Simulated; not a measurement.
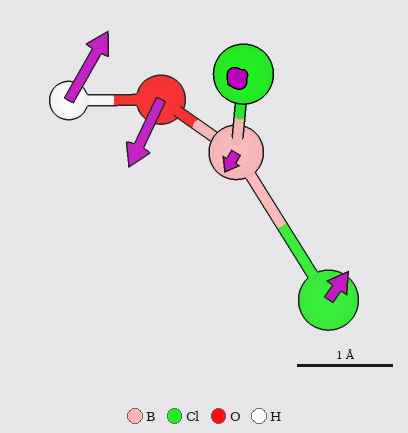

A relaxation of BHOCl2. The starting structure is drawn; purple arrows show the displacements, magnified 2 times. The two geometries are superimposed by the best rigid fit.

A ball-and-stick model, seen from a free direction.

The run prepares the start of a later molecular dynamics calculation, from a guessed geometry.

Computed with RKS PBE0/def2-SVP.

Input
```yaml
crystal:
  periodic: [false, false, false]
  atoms:
    - { symbol: B, position_ang: [0.0, 0.0, 0.0] }
    - { symbol: Cl, position_ang: [0.0, 0.0, 1.86] }
    - { symbol: Cl, position_ang: [1.6108, 0.0, -0.93] }
    - { symbol: O, position_ang: [-1.2211, 0.0, -0.705] }
    - { symbol: H, position_ang: [-1.7308, -0.8467, -0.4965] }
basis:
  gaussian: { orbitals: def2-SVP }
hamiltonian:
  xc: pbe0
relax:
  f_tol: 0.02
  max_steps: 40
```

Launched with:
```bash
dft run input.yaml --threads 1 --pin off --max-ram 2048MiB --backend cpu --events-out ev --progress --plain --runs-dir out
```

Question: Describe the change and its energy.

Answer: After 5 geometry steps the energy has fallen by 17.0 kcal/mol. Largest force component: 2.1 eV/Å at the start, 0.018 eV/Å at the end. The largest move after the best rigid fit is that of H5, 0.43 Å. By element the largest moves are H 0.43 Å, O 0.41 Å, Cl 0.19 Å, B 0.13 Å. Some distances before and after: B1–Cl3 1.860 → 1.750 Å, B1–Cl2 1.860 → 1.767 Å, B1–O4 1.410 → 1.339 Å, O4–H5 1.010 → 0.964 Å. Bond angles that change, for instance: B1–O4–H5 109.5° → 113.4°. Among other motions, groups turn about B1–O4 by about 65°. Cost: 15 s on 1 thread of Arm Neoverse V1, on a shared host, peak memory 0.13 GiB.
